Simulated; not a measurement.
# Single-point calculation, with input and output: GeCl2 (charge −1)

The run: single-point calculation of GeCl2, charge −1, multiplicity 4. Method and program: UKS M06-2X/6-31G.

The geometry comes from this level: PBE-D4/def2-TZVPD.

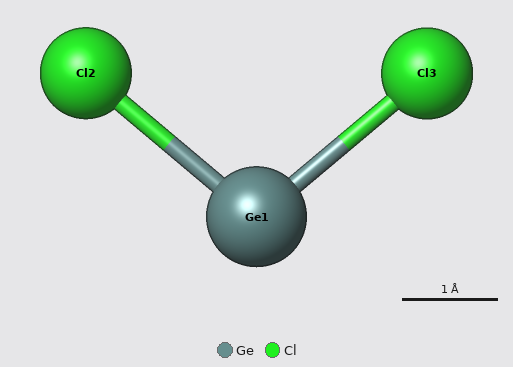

Figure 1. The structure (ball-and-stick view, seen on its broad side; atoms are numbered from 1 in the order of the input). Sticks mark near contacts. Bond lengths as drawn: Cl–Ge 2.35 Å.

Outcome:

| quantity | value |
| --- | --- |
| outcome | refused by the program |
| hardware | 4 threads of Arm Neoverse V1, 23 GiB of memory available, shared host |

Diagnosis:

A setting was made wrong on purpose: method. The program refused the input: “YAML parse error: error: line 11 column 19: hamiltonian.xc: no functional is named "M06-2X" …”

Input file:
```yaml
crystal:
  periodic: [false, false, false]
  atoms:
    - {symbol: Ge, position_ang: [0.984321, 0.085405, -0.214979]}
    - {symbol: Cl, position_ang: [-0.857785, -0.229282, -1.641023]}
    - {symbol: Cl, position_ang: [-0.126537, 0.143876, 1.856001]}
basis:
  gaussian: {orbitals: 6-31G, point_charges: [{charge: 2.00, position_ang: [4.638, -0.143, 0.871]}]}
total_charge: -1
magnetization: {spin_polarized: true, initial_magnetization: 3}
hamiltonian: {xc: {name: M06-2X}}
scf: {omitted_lower_state_checks: [starts]}
output: {forces: true}
```

Launch command:
```bash
dft run in.yaml --threads 4 --pin off --events-out ev --progress --plain --max-ram 3916MiB
```

What the program printed:
```
Error: YAML parse error: error: line 11 column 19: hamiltonian.xc: no functional is named "M06-2X"; the names, which are not case-sensitive, are SVWN5, SPW92, PBE, PBE0, PBEsol, revPBE, revPBE0, RPBE, rPW86-PBE, HSE06, wPBEh, LC-wPBE, HISS, HF, BLYP, B3LYP, B3LYP5, BHLYP, CAM-B3LYP, r2SCAN, r2SCANh, r2SCAN0, r2SCAN50, B97, wB97, wB97X, wB97X-V, B97M-V, wB97M-V, B2PLYP, B2GP-PLYP, PBE0-DH, PBE-QIDH
  --> <input>:11:19
   |
 9 | total_charge: -1
10 | magnetization: {spin_polarized: true, initial_magnetization: 3}
11 | hamiltonian: {xc: {name: M06-2X}}
   |                   ^ hamiltonian.xc: no functional is named "M06-2X"; the names, which are not case-sensitive, are SVWN5, SPW92, PBE, PBE0, PBEsol, revPBE, revPBE0, RPBE, rPW86-PBE, HSE06, wPBEh, LC-wPBE, HISS, HF, BLYP, B3LYP, B3LYP5, BHLYP, CAM-B3LYP, r2SCAN, r2SCANh, r2SCAN0, r2SCAN50, B97, wB97, wB97X, wB97X-V, B97M-V, wB97M-V, B2PLYP, B2GP-PLYP, PBE0-DH, PBE-QIDH
12 | scf: {omitted_lower_state_checks: [starts]}
13 | output: {forces: true}
   |
```

Cost: the run behind this (3 atoms in its input) lasted 0.05 s of wall time on 4 threads of Arm Neoverse V1. The machine was shared, so the time is rough. The program was a development build.
